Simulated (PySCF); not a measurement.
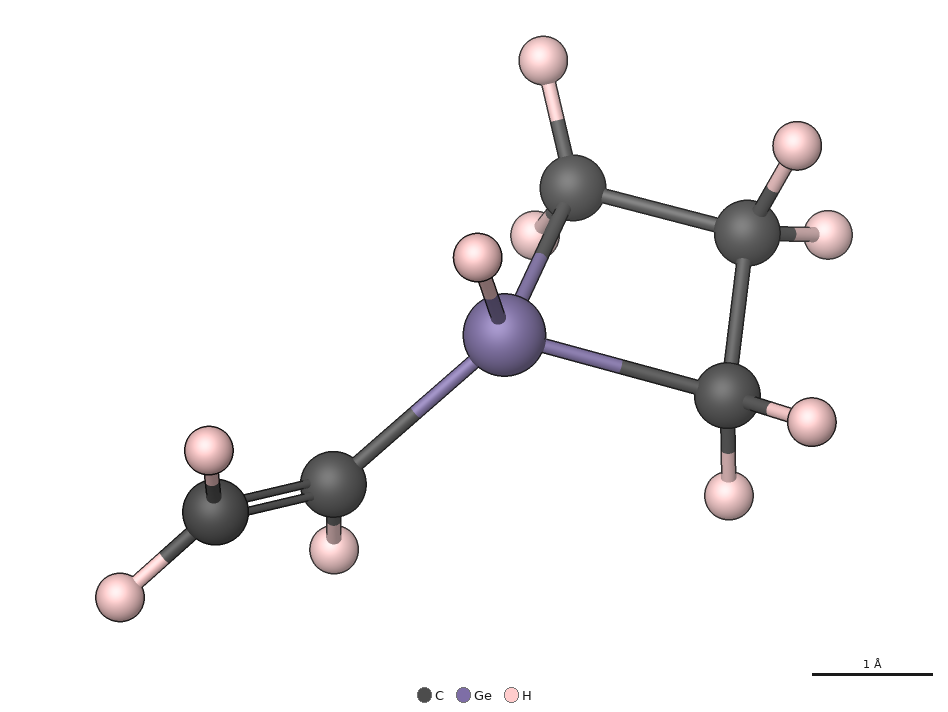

Computed geometry: PBE0-D3(BJ)/def2-SVP optimisation. No frequency run is at hand to confirm it as a minimum.

### What is the molecular formula?

C5H10Ge, 16 atoms: 5 carbon, 10 hydrogen and 1 germanium.

### What is its SMILES?

C=[CH][GeH]1[CH2]C[CH2]1

### Name some functional groups or characteristic bonds that it holds.

Among them: alkene.

### Count the bonded pairs by element.

9 C–H, 3 C–C, 3 C–Ge, 1 Ge–H.

Time and hardware: the PBE0-D3(BJ)/def2-SVP geometry optimisation behind this needed 1.7 min of wall time on one thread of Arm Neoverse V1. Shared host.
